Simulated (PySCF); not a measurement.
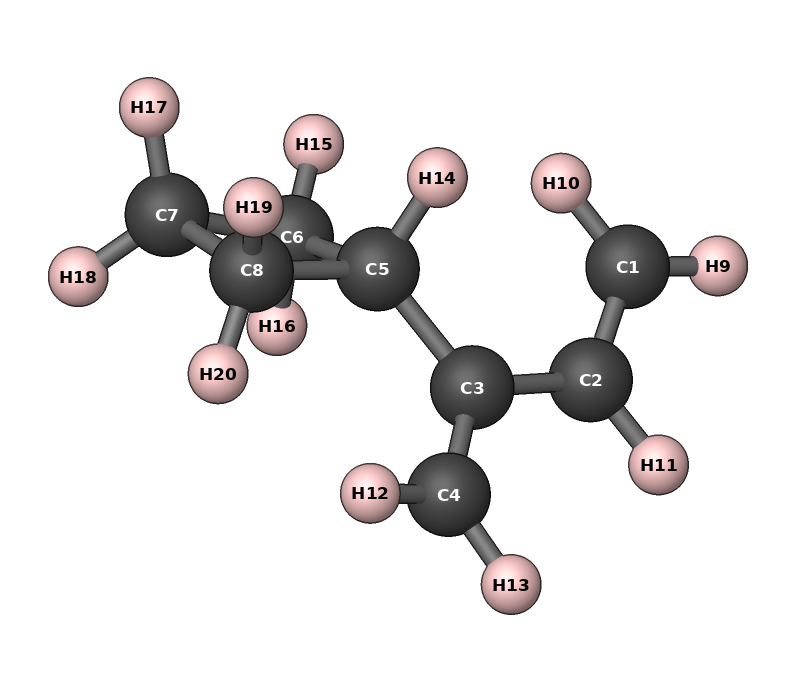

Geometry: a frame of a GFN2-xTB molecular-dynamics simulation, not a minimum. Method: GIAO PBE0/pcSseg-1 NMR shielding, non-relativistic, gas phase (PySCF 2.14.0). Principal shieldings σ11 ≤ σ22 ≤ σ33, span Ω = σ33 − σ11, skew κ = 3(σiso − σ22)/Ω.

Give the shielding tensors of the C atoms.

```tsv
atom	σ11	σ22	σ33	σiso	Ω	κ
C1	−50.6	77.1	173.6	66.7	224.2	−0.14
C2	−77.6	55.3	147.1	41.6	224.6	−0.18
C3	−83.9	19.4	155.2	30.2	239.1	0.14
C4	−26.1	67.7	163.5	68.4	189.5	0.01
C5	139.2	160.5	162.4	154.0	23.2	−0.83
C6	140.0	149.6	177.7	155.8	37.7	0.49
C7	162.6	169.4	178.3	170.1	15.7	0.13
C8	150.5	165.5	178.4	164.8	27.9	−0.08
```

Shieldings and span in ppm.

Cost: the PBE0/pcSseg-1 NMR shielding run behind this (20 atoms in its input) took 55 s of wall time on one thread (processor not recorded).
